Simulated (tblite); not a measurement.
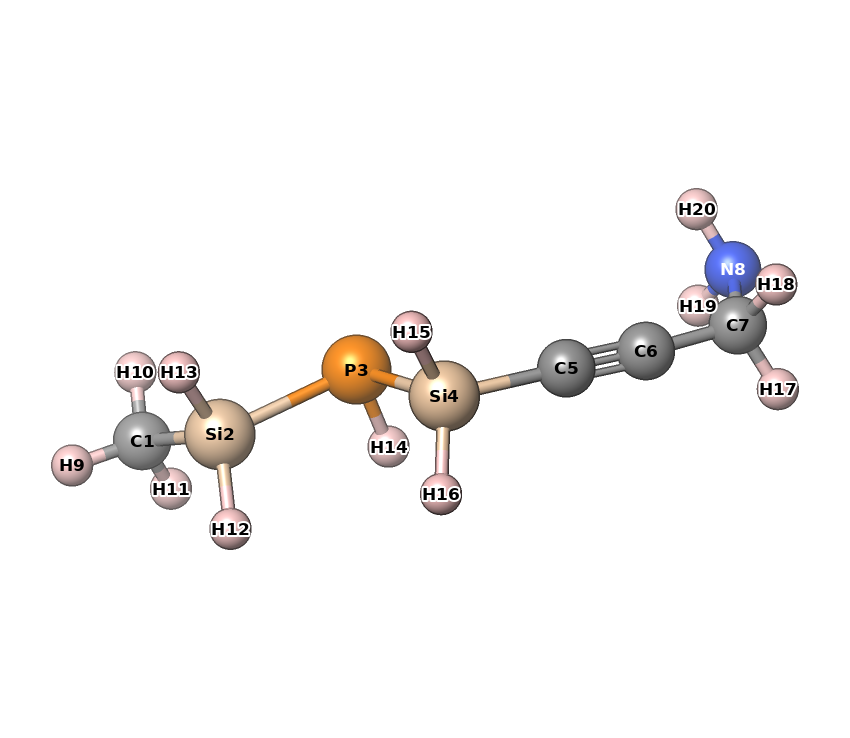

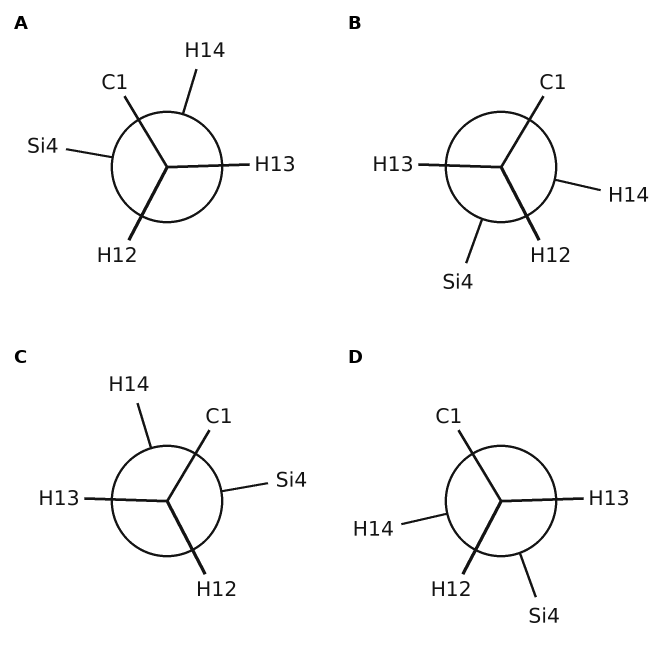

Depth is shown by fading: the farther an atom, the more it takes the colour of the background. Bonds that would overlap in a projection are set slightly apart. Computed geometry: GFN2-xTB optimisation. A GFN2-xTB frequency run at this geometry shows a minimum.

Q: Which Newman projection shows the view along Si2–P3, with Si2 in front?

A: D. The torsion angle C1–Si2–P3–Si4 is −169°, antiperiplanar (anti).

Time and hardware: the GFN2-xTB harmonic vibrations run behind this (20 atoms in its input) took 1.8 s (wall time) on one thread of Arm Neoverse N1, with a peak memory of 0.18 GiB. The host was shared with other jobs, which can slow a run.
